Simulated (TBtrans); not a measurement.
# Conductance against thickness: layers of 1T-ZrSe₂ between La(111) leads, the lead typed as fcc

Runs of layers of 1T-ZrSe₂ between La(111) leads, the lead typed as fcc, by PBE in SIESTA and TBtrans, DZP basis; each point is a run of its own. Both spins are treated alike. The vertical scale is logarithmic.

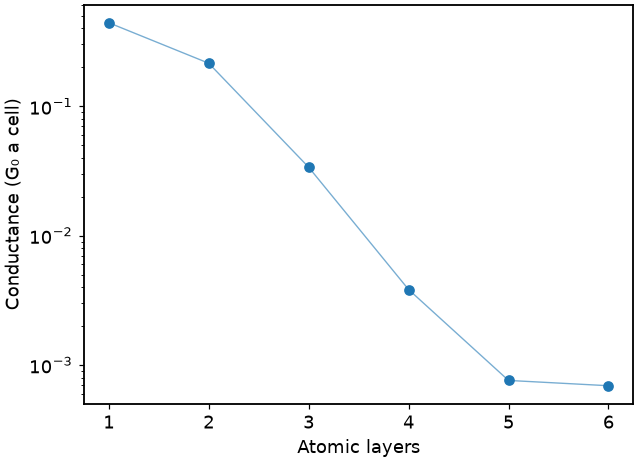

With one layer the conductance is 0.441 G₀ a cell, with six it is 0.000694.

Values given without a source come from calculations.

Wall times in the study that this comes from, which may hold more runs than are used here (TBtrans, transmission, PBE, k-mesh 8×8×2, basis DZP, transverse mesh 14×14), all on 8 MPI ranks of Arm Neoverse V1, shared host:

| formula | atoms | wall time |
| --- | --- | --- |
| La12ZrSe2 | 15 | 19 s |
| La6ZrSe2 | 18 | 21 s |
| La4ZrSe2 | 21 | 22 s |
| La3ZrSe2 | 24 | 23 s |
| La12Zr5Se10 | 27 | 24 s |
| La2ZrSe2 | 30 | 25 s |

Each time is that of one step. Some steps read the files of earlier runs, which need not all be listed here.
